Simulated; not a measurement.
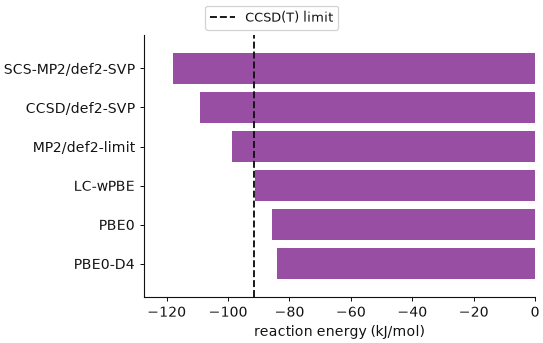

Electronic reaction energy of GaBH₄O (O[BH][GaH2]) + H₂O (O) → GaH₃O ([OH][GaH2]) + BH₃O (BO) (SMILES in brackets) at several levels (functionals in def2-TZVPP unless a basis is named), isolated molecules at PBE0-D4 triple-zeta geometries, minima by their frequencies, no zero-point or thermal terms. The line is frozen-core CCSD(T) at the basis limit (MP2 extrapolated from triple and quadruple zeta, plus CCSD(T) less MP2 in a smaller set). No dispersion term is added to LC-wPBE and PBE0. The distance of SCS-MP2/def2-SVP and CCSD/def2-SVP to the limit includes basis error. The limit lies 4.6 kJ/mol from CCSD(T)/def2-TZVPP, so the line itself is uncertain by a part of that.

### What do zero-point energy and temperature add?

Zero-point change 1.4 kJ/mol; at 298.15 K and 1 bar the CCSD(T) limit plus thermal terms gives an enthalpy of reaction of −93.7 and a free energy of −94.1 kJ/mol (harmonic PBE0-D4 modes, ideal gas).

### Give the values.

```
           level  kJ/mol  less CCSD(T) limit
SCS-MP2/def2-SVP  −118.1               −26.5
   CCSD/def2-SVP  −109.3               −17.7
  MP2/def2-limit   −98.6                −6.9
         LC-wPBE   −91.3                 0.3
            PBE0   −85.8                 5.9
         PBE0-D4   −84.2                 7.4
   CCSD(T) limit   −91.6                 0.0
```

Caveats: no scalar relativity up to krypton; outer-core shells are correlated without core-valence functions, which makes the correlated values less sure.
